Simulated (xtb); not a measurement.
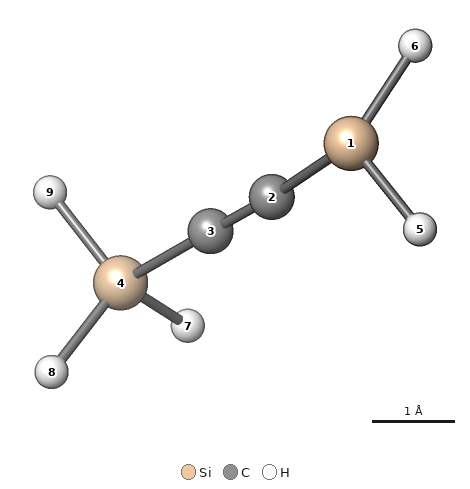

*The structure as given in the input (ball-and-stick view, seen at a tilt; atoms are numbered from 1 in the order of the input).*

Bond lengths as drawn: C–C 1.22 Å, C–Si 1.80 to 1.82 Å and H–Si 1.48 Å.

## Geometry relaxation of C$_{2}$H$_{5}$Si$_{2}$ (part 1 of 3)

C$_{2}$H$_{5}$Si$_{2}$, multiplicity 2, computed with GFN1-xTB (xtb 6.7.1).

The geometry comes from this level: PBE0-D4/def2-TZVP.

## The input (input.xyz)
```
9

Si    -0.08330     2.37640    -1.32190
C     -0.02310     0.80140    -0.44900
C      0.12690    -0.24430     0.15970
Si     0.32570    -1.81450     1.06650
H     -0.41550     2.19440    -2.75590
H     -0.98090     3.34320    -0.64400
H     -0.96780    -2.54070     1.08270
H      1.35420    -2.64040     0.38810
H      0.75240    -1.52190     2.45660
```

## File .CHRG
```
0
```

## File .UHF
```
1
```

Run on 1 thread of Arm Neoverse N1, 90 GiB of memory available, shared host.

Command:
```bash
xtb input.xyz --gfn 1 --ohess vtight | tee run.log
```

## The program's output
```
* xtb version 6.7.1
   ID    Z sym.   atoms
    1   14 Si     1, 4
    2    6 C      2, 3
    3    1 H      5-9

           -------------------------------------------------
          |                Calculation Setup                |
           -------------------------------------------------

          program call               : xtb input.xyz --gfn 1 --ohess vtight
          coordinate file            : input.xyz
          omp threads                :                     1

           -------------------------------------------------
          |                 G F N 1 - x T B                 |
           -------------------------------------------------

      * Hamiltonian:
        H0-scaling (s, p, d)           1.850000    2.250000    2.000000
        zeta-weighting                 0.000000
      * Dispersion:
        s8                             2.400000
        a1                             0.630000
        a2                             5.000000
        s9                             0.000000
      * Repulsion:
        kExp                           1.500000
        rExp                           1.000000
      * Coulomb:
        alpha                          2.000000
        third order                    atomic
        anisotropic                    false
      * Halogen bond correction:
        rad-scale                      1.300000
        damping                        0.440000

          ...................................................
          :                      SETUP                      :
          :.................................................:
          :  # basis functions                  38          :
          :  # atomic orbitals                  36          :
          :  # shells                           20          :
          :  # electrons                        21          :
          :  # halogen bonds                     0          :
          :  max. iterations                   250          :
          :  Hamiltonian                  GFN1-xTB          :
          :  restarted?                      false          :
          :  GBSA solvation                  false          :
          :  PC potential                    false          :
          :  electronic temp.          300.0000000     K    :
          :  accuracy                    1.0000000          :
          :  -> integral cutoff          0.2500000E+02      :
          :  -> integral neglect         0.1000000E-07      :
          :  -> SCF convergence          0.1000000E-05 Eh   :
          :  -> wf. convergence          0.2000000E-04 e    :
          :  Broyden damping             0.4000000          :
          :  net charge                          0          :
          :  unpaired electrons                  1          :
          ...................................................

 iter      E             dE          RMSdq      gap      omega  full diag
   1    -10.6360570 -0.106361E+02  0.704E+00    1.61       0.0  T
   2    -10.6690912 -0.330342E-01  0.430E+00    1.09       1.0  T
   3    -10.6628609  0.623025E-02  0.917E-01    1.37       1.0  T
   4    -10.6712249 -0.836400E-02  0.425E-01    1.08       1.0  T
   5    -10.6724723 -0.124736E-02  0.121E-01    1.16       1.0  T
   6    -10.6725873 -0.114997E-03  0.788E-03    1.16       4.2  T
   7    -10.6725876 -0.276378E-06  0.599E-03    1.16       5.6  T
   8    -10.6725877 -0.170993E-06  0.164E-03    1.16      20.3  T
   9    -10.6725877  0.421441E-09  0.421E-04    1.16      79.2  T
  10    -10.6725877 -0.134521E-08  0.155E-04    1.16     214.7  T
  11    -10.6725877 -0.238126E-09  0.406E-05    1.16     820.0  T

   *** convergence criteria satisfied after 11 iterations ***

         #    Occupation            Energy/Eh            Energy/eV
      -------------------------------------------------------------
         1        2.0000           -0.6433603             -17.5067
       ...           ...                  ...                  ...
         5        2.0000           -0.4907456             -13.3539
         6        2.0000           -0.4812267             -13.0948
         7        2.0000           -0.4762390             -12.9591
         8        2.0000           -0.4645299             -12.6405
         9        2.0000           -0.4599958             -12.5171
        10        2.0000           -0.4583122             -12.4713
        11        1.0000           -0.3363453              -9.1524 (HOMO)
        12                         -0.2938652              -7.9965 (LUMO)
        13                         -0.2773950              -7.5483
        14                         -0.2046737              -5.5695
        15                         -0.1786326              -4.8608
        16                         -0.1716482              -4.6708
       ...                                ...                  ...
        36                          1.2724086              34.6240
      -------------------------------------------------------------
                  HL-Gap            0.0424801 Eh            1.1559 eV
             Fermi-level           -0.3562170 Eh           -9.6932 eV

 SCC (total)                   0 d,  0 h,  0 min,  0.011 sec
 SCC setup                      ...        0 min,  0.000 sec (  0.906%)
 Dispersion                     ...        0 min,  0.000 sec (  0.355%)
 classical contributions        ...        0 min,  0.000 sec (  0.078%)
 integral evaluation            ...        0 min,  0.002 sec ( 20.845%)
 iterations                     ...        0 min,  0.004 sec ( 36.579%)
 molecular gradient             ...        0 min,  0.004 sec ( 38.964%)
 printout                       ...        0 min,  0.000 sec (  2.137%)

         :::::::::::::::::::::::::::::::::::::::::::::::::::::
         ::                     SUMMARY                     ::
         :::::::::::::::::::::::::::::::::::::::::::::::::::::
         :: total energy             -10.501353823638 Eh    ::
         :: gradient norm              0.070802185102 Eh/a0 ::
         :: HOMO-LUMO gap              1.155942511806 eV    ::
         ::.................................................::
         :: SCC energy               -10.672587741156 Eh    ::
         :: -> electrostatic           0.006006785144 Eh    ::
         :: repulsion energy           0.174217761759 Eh    ::
         :: dispersion energy         -0.002983844241 Eh    ::
         :: halogen bond corr.         0.000000000000 Eh    ::
         :: add. restraining           0.000000000000 Eh    ::
         :: total charge               0.000000000000 e     ::
         :::::::::::::::::::::::::::::::::::::::::::::::::::::

      -----------------------------------------------------------
     |                   =====================                   |
     |                        A N C O P T                        |
     |                   =====================                   |
     |               Approximate Normal Coordinate               |
     |                Rational Function Optimizer                |
      -----------------------------------------------------------

          ...................................................
          :                      SETUP                      :
          :.................................................:
          :   optimization level         verytight          :
          :   max. optcycles                   200          :
          :   ANC micro-cycles                  20          :
          :   degrees of freedom                21          :
          :.................................................:
          :   RF solver                   davidson          :
          :   write xtbopt.log                true          :
          :   linear?                        false          :
          :   energy convergence         0.1000000E-06 Eh   :
          :   grad. convergence          0.2000000E-03 Eh/α :
          :   maximum RF displ.          1.0000000          :
          :   Hlow (freq-cutoff)         0.1000000E-01      :
          :   Hmax (freq-cutoff)         5.0000000          :
          :   S6 in model hess.         20.0000000          :
          ...................................................

generating ANC from exact Hessian ...
Using Lindh-Hessian (1995)
 Shifting diagonal of input Hessian by    1.0382332477480676E-002
 Lowest  eigenvalues of input Hessian
    0.010000    0.010091    0.010235    0.000000    0.000000    0.000000
    0.000000    0.000000    0.000000    0.015578    0.022559    0.025744
    0.028280    0.028990    0.036075    0.037515    0.038594    0.061578
 Highest eigenvalues
    0.487944    0.555804    0.560949    0.587821    0.836632    2.287116

........................................................................
.............................. CYCLE    1 ..............................
........................................................................

 iter      E             dE          RMSdq      gap      omega  full diag
   1    -10.6725877 -0.106726E+02  0.315E-06    1.16       0.0  T
   2    -10.6725877 -0.213163E-13  0.178E-06    1.16   18721.2  T
   3    -10.6725877 -0.213163E-13  0.977E-07    1.16   34110.2  T
     SCC iter.                  ...        0 min,  0.001 sec
     gradient                   ...        0 min,  0.004 sec
 * total energy  :   -10.5013538 Eh     change       -0.1522160E-10 Eh
   gradient norm :     0.0708017 Eh/α   predicted     0.0000000E+00 (-100.00%)
   displ. norm   :     0.2483132 α      lambda       -0.6159560E-02
   maximum displ.:     0.1422414 α      in ANC's #6, #4, #5, ...

........................................................................
.............................. CYCLE    2 ..............................
........................................................................

 iter      E             dE          RMSdq      gap      omega  full diag
   1    -10.6649930 -0.106650E+02  0.141E-01    1.32       0.0  T
   2    -10.6650503 -0.573415E-04  0.113E-01    1.27       1.0  T
   3    -10.6651175 -0.671611E-04  0.476E-02    1.29       1.0  T
   4    -10.6651192 -0.171976E-05  0.129E-02    1.29       2.6  T
   5    -10.6651200 -0.782603E-06  0.389E-03    1.29       8.6  T
   6    -10.6651200 -0.146171E-07  0.120E-03    1.29      27.7  T
   7    -10.6651200 -0.308808E-08  0.286E-04    1.29     116.5  T
   8    -10.6651200 -0.102890E-09  0.204E-05    1.29    1635.0  T
   9    -10.6651200 -0.847322E-12  0.458E-06    1.29    7282.7  T
     SCC iter.                  ...        0 min,  0.003 sec
     gradient                   ...        0 min,  0.004 sec
 * total energy  :   -10.5044056 Eh     change       -0.3051778E-02 Eh
   gradient norm :     0.0144286 Eh/α   predicted    -0.3269677E-02 (   7.14%)
   displ. norm   :     0.0790015 α      lambda       -0.5052000E-03
   maximum displ.:     0.0467210 α      in ANC's #4, #6, #13, ...

........................................................................
.............................. CYCLE    3 ..............................
........................................................................

 iter      E             dE          RMSdq      gap      omega  full diag
   1    -10.6691316 -0.106691E+02  0.609E-02    1.26       0.0  T
   2    -10.6691522 -0.206582E-04  0.461E-02    1.28       1.0  T
   3    -10.6691618 -0.955905E-05  0.194E-02    1.27       1.7  T
   4    -10.6691626 -0.798631E-06  0.641E-03    1.27       5.2  T
   5    -10.6691627 -0.166359E-06  0.157E-03    1.27      21.2  T
   6    -10.6691627  0.165462E-09  0.363E-04    1.27      91.8  T
   7    -10.6691627 -0.543151E-09  0.389E-05    1.27     858.0  T
   8    -10.6691627 -0.615685E-11  0.407E-06    1.27    8192.7  T
     SCC iter.                  ...        0 min,  0.002 sec
     gradient                   ...        0 min,  0.004 sec
 * total energy  :   -10.5046642 Eh     change       -0.2585712E-03 Eh
   gradient norm :     0.0058212 Eh/α   predicted    -0.2541775E-03 (  -1.70%)
   displ. norm   :     0.0244662 α      lambda       -0.5488183E-04
   maximum displ.:     0.0121442 α      in ANC's #5, #12, #8, ...

........................................................................
.............................. CYCLE    4 ..............................
........................................................................

 iter      E             dE          RMSdq      gap      omega  full diag
   1    -10.6707639 -0.106708E+02  0.919E-03    1.30       0.0  T
   2    -10.6707647 -0.884165E-06  0.108E-02    1.29       3.1  T
   3    -10.6707655 -0.743226E-06  0.392E-03    1.29       8.5  T
   4    -10.6707655 -0.370777E-07  0.162E-03    1.29      20.6  T
   5    -10.6707655 -0.366624E-08  0.553E-04    1.29      60.3  T
   6    -10.6707655 -0.644750E-09  0.188E-04    1.29     176.9  T
   7    -10.6707655 -0.114989E-09  0.116E-05    1.29    2871.9  T
     SCC iter.                  ...        0 min,  0.002 sec
     gradient                   ...        0 min,  0.004 sec
 * total energy  :   -10.5046998 Eh     change       -0.3565874E-04 Eh
   gradient norm :     0.0025444 Eh/α   predicted    -0.2745587E-04 ( -23.00%)
   displ. norm   :     0.0288631 α      lambda       -0.3810767E-04
   maximum displ.:     0.0149117 α      in ANC's #3, #4, #15, ...

........................................................................
.............................. CYCLE    5 ..............................
........................................................................
```

The xtb run behind this (9 atoms in its input) took 0.61 s of wall time on one thread of Arm Neoverse N1. The machine was shared with other jobs.
